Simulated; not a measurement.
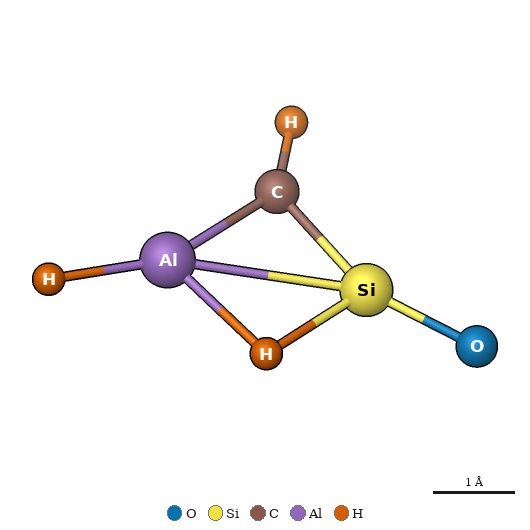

The structure as it stands in the input.

Input:

```yaml
crystal:
  periodic: [false, false, false]
  atoms:
    - {symbol: O, position_ang: [-0.541866, -2.703892, 0.213862]}
    - {symbol: Si, position_ang: [-0.104204, -1.216201, 0.197961]}
    - {symbol: C, position_ang: [0.905938, 0.163987, 0.623460]}
    - {symbol: Al, position_ang: [-0.204003, 1.223567, -0.424179]}
    - {symbol: H, position_ang: [1.799063, 0.224584, 1.260639]}
    - {symbol: H, position_ang: [-0.724044, 2.558564, -1.103882]}
    - {symbol: H, position_ang: [-1.130885, -0.250609, -0.767860]}
basis:
  gaussian: {orbitals: def2-TZVP}
hamiltonian: {xc: pbe0, dispersion: d4}
relax: {f_tol: 0.005, max_steps: 200}
```

It was started with:

```sh
dft run in.yaml --threads 2 --pin off --events-out ev --progress --plain --max-ram 4352MiB
```

What the program printed (its end):

```
mean field -17598.14006597 eV, -646.7197189765 hartree, gradient 1.4e-5 eV, S^2 0.000000; 1 other end points of the search recorded, 0 dependent functions left out
the calculation of the forces begins
reference -17598.14009736 eV, -646.7197201301 hartree; 22, 22 occupied and 132, 132 virtual orbitals, 1010 factors
Total energy: -17598.27023502 eV, -646.7245026009 hartree
Atom 0 at    -0.531679    -2.645791     0.207980 Å, force     0.001040    -0.000268     0.000900 eV/Å
Atom 1 at    -0.111136    -1.188960     0.186725 Å, force    -0.003614     0.000847    -0.002710 eV/Å
Atom 2 at     0.899812     0.154081     0.621309 Å, force     0.002066    -0.000524     0.001422 eV/Å
Atom 3 at    -0.187484     1.214780    -0.410102 Å, force    -0.004299    -0.003027    -0.002577 eV/Å
Atom 4 at     1.777460     0.209313     1.248361 Å, force     0.000345     0.000705     0.000192 eV/Å
Atom 5 at    -0.731799     2.515031    -1.099997 Å, force     0.001250     0.000411     0.001007 eV/Å
Atom 6 at    -1.115175    -0.258454    -0.754275 Å, force     0.003213     0.001856     0.001766 eV/Å
Dipole moment:     0.099128     1.116101    -0.178912 e Å
```

Cost: the PBE0-D4/def2-TZVP run behind this (7 atoms in its input) took 25 s of wall time on 2 threads of Arm Neoverse V1. The host was shared, and the program was a development build.
